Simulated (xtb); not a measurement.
# C3H4N2 (SMILES [H]/N=C1/C=NC1) at GFN-FF

What is the energy change on altering one bond length of C3H4N2 at GFN-FF? 

The results are computed with xtb 6.7.1.

10 further runs of the same task are left out: 10 set aside as unsound or not needed.

### 1 The structure to begin with

The species is C3H4N2 (9 atoms), meant as a singlet with charge 0. SMILES: `[H]/N=C1/C=NC1`. The coordinates come from a GFN2-xTB relaxation.

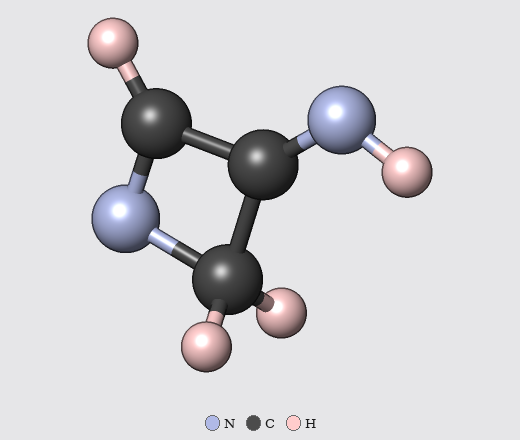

The structure, seen from a chosen angle (nitrogen light blue, carbon dark grey, hydrogen pink).

### 2 Energy and forces at GFN-FF

File .CHRG:

```
0
```

File .UHF:

```
0
```

File coord:

```
$coord
     -0.857425434526      3.054609999629     -1.292081340452  n
     -0.068011243225      0.971621584238     -0.525872985961  c
      2.297472330536     -0.452570509587     -0.818289206485  c
      1.659878736088     -2.343317086320      0.561362042581  n
     -0.875491216278     -1.283709853720      1.115599817673  c
     -2.630139717515      3.550474134731     -0.731909825329  h
      4.048738222011     -0.150403302259     -1.803497921559  h
     -2.405942610090     -2.446004803932      0.378512142763  h
     -1.169116861522     -0.900700162780      3.116196174030  h
$end
```

The run is started by

```console
$ xtb coord --grad --gff | tee coord.out
```

What it wrote, cut to the lines that bear on the results:

```text
* xtb version 6.7.1
[...]
         ::                     SUMMARY                     ::
         :::::::::::::::::::::::::::::::::::::::::::::::::::::
         :: total energy              -1.757963602307 Eh    ::
         :: gradient norm              0.098150040022 Eh/a0 ::
         ::.................................................::
         :: bond energy               -1.861467002485 Eh    ::
         :: angle energy               0.021988557382 Eh    ::
         :: torsion energy             0.003429114349 Eh    ::
         :: repulsion energy           0.115520429973 Eh    ::
         :: electrostat energy        -0.035921561118 Eh    ::
         :: dispersion energy         -0.003601123827 Eh    ::
         :: HB energy                  0.000000000000 Eh    ::
         :: XB energy                  0.000000000000 Eh    ::
         :: bonded atm energy          0.002087983419 Eh    ::
         :: external energy            0.000000000000 Eh    ::
         :: add. restraining           0.000000000000 Eh    ::
         :: total charge               0.000000000000 e     ::
[...]
molecular dipole:
                 x           y           z       tot (Debye)
 q only:       -0.444      -0.070       0.235       1.290
           -------------------------------------------------
          | TOTAL ENERGY               -1.757963602307 Eh   |
          | GRADIENT NORM               0.098150040022 Eh/α |
           -------------------------------------------------
########################################################################
[WARNING] Runtime exception occurred
-1- gfnff_setup: Could not read topology file.
########################################################################
[...]
```

Standard error:

```text
normal termination of xtb
```

Run time: 0.017 s. Hardware: 1 thread of AMD EPYC 9R45 (Zen 5), shared host.

### 3 The distorted shape, same level

File in.coord:

```
$coord angs
    -0.5790440     1.9470900    -0.8053700  N
    -0.0359900     0.5141600    -0.2782800  C
     1.2157700    -0.2394900    -0.4330200  C
     0.8783700    -1.2400300     0.2970600  N
    -0.4632900    -0.6793100     0.5903500  C
    -1.5171240     2.2094900    -0.5089400  H
     2.1425000    -0.0795900    -0.9543700  H
    -1.2731700    -1.2943700     0.2003000  H
    -0.6186700    -0.4766300     1.6490200  H
$end
```

The run is started by

```console
$ xtb in.coord --gff --grad -P 1 > xtb.out 2> xtb.err
```

What it wrote, cut to the lines that bear on the results:

```text
* xtb version 6.7.1
[...]
         ::                     SUMMARY                     ::
         :::::::::::::::::::::::::::::::::::::::::::::::::::::
         :: total energy              -1.684007645929 Eh    ::
         :: gradient norm              0.230591583411 Eh/a0 ::
         ::.................................................::
         :: bond energy               -1.764402454474 Eh    ::
         :: angle energy               0.018147246568 Eh    ::
         :: torsion energy             0.003084708340 Eh    ::
         :: repulsion energy           0.095957099395 Eh    ::
         :: electrostat energy        -0.034025737437 Eh    ::
         :: dispersion energy         -0.003469272681 Eh    ::
         :: HB energy                  0.000000000000 Eh    ::
         :: XB energy                  0.000000000000 Eh    ::
         :: bonded atm energy          0.000700764361 Eh    ::
         :: external energy            0.000000000000 Eh    ::
         :: add. restraining           0.000000000000 Eh    ::
         :: total charge               0.000000000000 e     ::
[...]
molecular dipole:
                 x           y           z       tot (Debye)
 q only:       -0.436      -0.098       0.247       1.297
           -------------------------------------------------
          | TOTAL ENERGY               -1.684007645929 Eh   |
          | GRADIENT NORM               0.230591583411 Eh/α |
           -------------------------------------------------
########################################################################
[WARNING] Runtime exception occurred
-1- gfnff_setup: Could not read topology file.
########################################################################
[...]
```

Standard error:

```text
normal termination of xtb
```

Run time: 0.017 s. Hardware: 1 thread of AMD EPYC 9R45 (Zen 5), shared host.

### 4 What came out

At GFN-FF:

| quantity | value |
| --- | --- |
| first shape: steric energy (arbitrary zero) | -1.75796 Eh |
| first shape: dipole moment (from atomic charges) | 1.29 D |
| first shape: dispersion energy | -9.45 kJ/mol |
| first shape: largest force on an atom | 3.050 eV/Å |
| distorted shape: steric energy (arbitrary zero) | -1.68401 Eh |
| distorted shape: dipole moment (from atomic charges) | 1.30 D |
| distorted shape: dispersion energy | -9.11 kJ/mol |
| distorted shape: largest force on an atom | 8.863 eV/Å |
| energy change with the N1–C2 bond stretched from 1.247 to 1.620 Å | 2.012 eV |

**Reading.** With the N1–C2 bond stretched from 1.247 to 1.620 Å the energy rises by 2.01 eV (194 kJ/mol). The first shape isn't relaxed at this level, so the change isn't measured from a minimum. The largest force (first shape) is 3.05 eV/Å: the shape isn't a stationary point for this species at this level.
